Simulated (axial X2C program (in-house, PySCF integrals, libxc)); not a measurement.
AtO: relativistic diatomic calculation

System: AtO, single determinant with Ω = 3/2.
Method: PBE0, two-component X2C with atomic mean-field Coulomb and Gaunt terms, At dyall-cv3z, O dyall-av3z (cores contracted) (axial X2C program (in-house, PySCF integrals, libxc)).

## Input file
```
{"zs": [85, 8], "q": 0, "bas": ["dyall-cv3z", "dyall-av3z"], "levels": ["PBE0", "HF", "B3LYP", "PBE", "PBE50"], "cc": true, "r0": 2.1, "thr": -2.0, "nmax": 140}
```

The line is the task of a batch: nuclear charges, charge, bases, the levels to run, a first guess of the distance and further settings. This report covers PBE0 with spin-orbit coupling. The log is that of the reference distance 1.977 Å, started from orbitals converged before.

The run was one of a batch that the task file lists, launched with:
```bash
python <driver script> task.json out
```

## Log
```
two-component X2C + atomic mean field  PBE0
basis functions 202  fitting functions 1102  grid points 5078
iter        total energy     max residual
   1     -22959.864415234     1.27e-05
   2     -22959.864415232     2.56e-05
   3     -22959.864415238     3.39e-06
   4     -22959.864415239     3.10e-06
converged
one-electron -31670.63259765  Coulomb 8981.32168405  exact exchange -105.73187028  xc functional -323.86003627  nuclear repulsion 182.01340588  atomic mean-field constant -22.97500096
```

## The points of the curve

| R (Å) | E (hartree) | dipole (D; origin at the first atom, positive when the second is positive) | highest filled (eV) | lowest empty (eV) |
| --- | --- | --- | --- | --- |
| 1.858 | −22959.858461 | −3.57 | −6.65 | −3.74 |
| 1.918 | −22959.863333 | −3.66 | −6.77 | −3.82 |
| 1.977 | −22959.864415 | −3.70 | −6.89 | −3.89 |
| 2.046 | −22959.862284 | −3.72 | −7.01 | −3.96 |
| 2.115 | −22959.857721 | −3.68 | −7.11 | −3.99 |
| 2.204 | −22959.849829 | −3.59 | −7.19 | −4.00 |

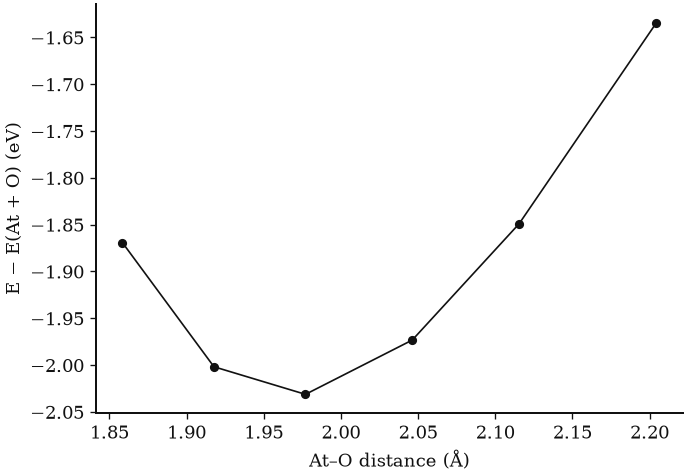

**Figure 1.** Energy at 6 bond lengths, for one set of occupations held fixed; the line joins the points. A polynomial of degree 4 through 6 points gives rₑ = 1.968 Å, ωₑ = 636.9 cm⁻¹, ωₑxₑ = 4.4 cm⁻¹ and Bₑ = 0.2930 cm⁻¹. The minimum lies 2.03 eV below At + O, each computed as one determinant at the same level.

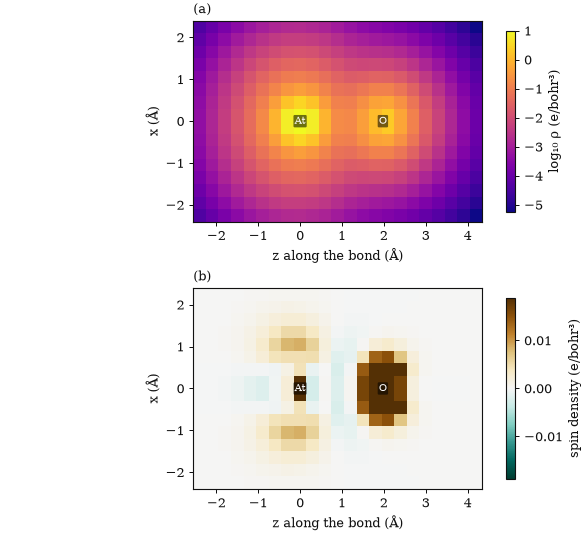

**Figure 2.** (a) electron density on a logarithmic scale; (b) spin density, in a plane that holds the axis, at 1.98 Å, on points 0.3 Å apart (one half computed, the other mirrored); the structure near the nuclei is finer than these points.

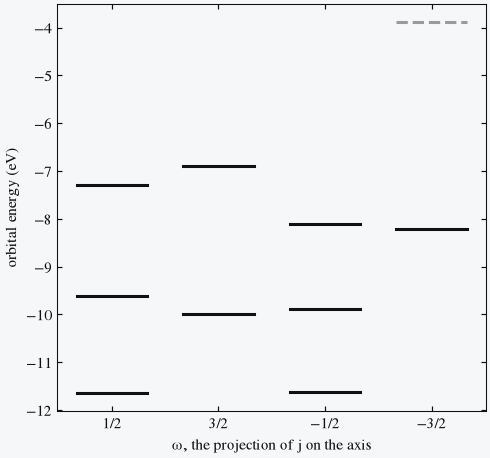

**Figure 3.** Orbital energies near the frontier at 1.98 Å, filled (solid) and empty (dashed). The highest filled spinor (3/2; 71 % At p, 22 % O p) lies at −6.89 eV, the lowest empty one (−3/2; 49 % O p, 43 % At p) at −3.89 eV.

## Key numbers

- outcome: converged
- bond length rₑ: 1.968 Å
- ωₑ: 636.9 cm⁻¹
- energy at the minimum: −22959.86445 hartree
- depth below the fragments: 2.03 eV
- hardware: 2 CPU threads, shared host
- wall time: 13 s (CPU time 26 s)
